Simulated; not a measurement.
# GePO (doublet): trial inputs and their diagnosis

3 inputs are run for GePO (doublet) as typed; the log has to tell whether the result can be used and what must change.

The runs use an electronic-structure code, Gaussian basis; the settings change from run to run.

31 further runs of the same task are left out: 8 for a known fault of the program, 14 that didn't finish, 9 set aside as unsound or not needed. Runs told in other sessions of the task aren't counted.

### 1 The system

The geometry is a PBE0/def2-TZVP stationary point (not a proven minimum). No spin-orbit coupling is included. The filled d shell of Ge may be among the frozen orbitals whatever the setting's name suggests.

3 atoms, charge 0, spin multiplicity 2.

Atoms are counted from 1 here; the program's logs count them from 0.

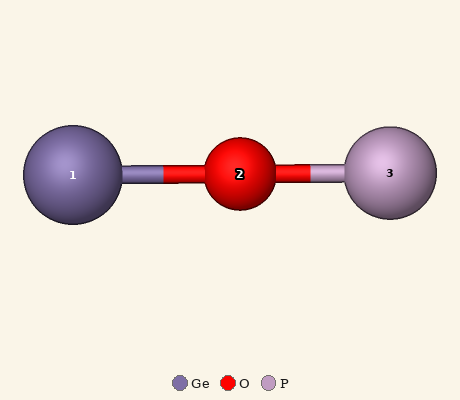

The structure; germanium purple, oxygen red, phosphorus pink; atoms are numbered from 1 in the order of the file.

As a file:

```
Ge    0.0000    0.0000    1.7192
O     0.0000    0.0000   -0.0605
P     0.0000    0.0000   -1.6587
```

### 2 Try 1

in.yaml reads:

```yaml
crystal:
  periodic: [false, false, false]
  atoms:
    - {symbol: Ge, position_ang: [0.000000, 0.000000, 1.719200]}
    - {symbol: O, position_ang: [0.000000, 0.000000, -0.060500]}
    - {symbol: P, position_ang: [0.000000, 0.000000, -1.658700]}
basis:
  gaussian: {orbitals: "6-31G*", fitting: {mean_field: def2-universal-jkfit}}
correlation: {active_space: {window: {electrons: 3, orbitals: 3}}}
accuracy: high
magnetization: {spin_polarized: true, initial_magnetization: 1}
```

Run with:

```bash
$ dft run in.yaml --threads 1 --pin off --events-out ev --progress --plain --max-ram 2393MiB
```

The log of the run:

```text
Error: invalid value for `correlation.active_space`: it starts from restricted Hartree–Fock orbitals; set hamiltonian.xc: hf without magnetization.spin_polarized
```

It took 0.03 s on 1 thread of Arm Neoverse V1, shared host.

Diagnosis: The run was refused. An active space is asked on unrestricted orbitals. Fix: drop spin_polarized: true.

### 3 Try 2

in.yaml reads:

```yaml
crystal:
  periodic: [false, false, false]
  atoms:
    - {symbol: Ge, position_ang: [0.000000, 0.000000, 1.719200]}
    - {symbol: O, position_ang: [0.000000, 0.000000, -0.060500]}
    - {symbol: P, position_ang: [0.000000, 0.000000, -1.658700]}
basis:
  gaussian: {orbitals: 6-31G}
magnetization: {spin_polarized: false, initial_magnetization: 1}
correlation: {active_space: {window: {electrons: 3, orbitals: 3}, places: [1, 2]}}
accuracy: high
```

Same command.

The log of the run:

```text
Error: invalid value for `correlation.active_space`: name one of window, places and ras
```

It took 0.03 s on 1 thread of Arm Neoverse V1, shared host.

Diagnosis: The run was refused. The active space is defined twice. Fix: keep one definition.

### 4 Try 3

in.yaml reads:

```yaml
crystal:
  periodic: [false, false, false]
  atoms:
    - {symbol: Ge, position_ang: [0.000000, 0.000000, 1.719200]}
    - {symbol: O, position_ang: [0.000000, 0.000000, -0.060500]}
    - {symbol: P, position_ang: [0.000000, 0.000000, -1.658700]}
basis:
  gaussian: {orbitals: STO-3G, fitting: {mean_field: def2-universal-jkfit}}
magnetization: {spin_polarized: false, initial_magnetization: 1}
hamiltonian: {xc: {name: PBE0}}
correlation: {method: ccsdt, electrons: outside_noble_gas}
accuracy: high
scf: {max_iter: 3}
output: {forces: true}
```

The command is unchanged.

The log of the run:

```text
Error: invalid value for `basis.gaussian`: such a run doesn't read scf.max_iter; remove what it names
```

Run time: 0.03 s. Hardware: 1 thread of Arm Neoverse V1, shared host.

**Diagnosis.** The run was refused. The input holds a key that the program doesn't read here. Cure: remove it or spell it as the reference does.

### 5 Summary

```
try               level    ended                                                     cause    time
  1  CASSCF(3,3)/6-31G*  refused         an active space is asked on unrestricted orbitals  0.03 s
  2   CASSCF(3,3)/6-31G  refused                         the active space is defined twice  0.03 s
  3        CCSDT/STO-3G  refused  the input holds a key that the program doesn't read here  0.03 s
```

3 refused.
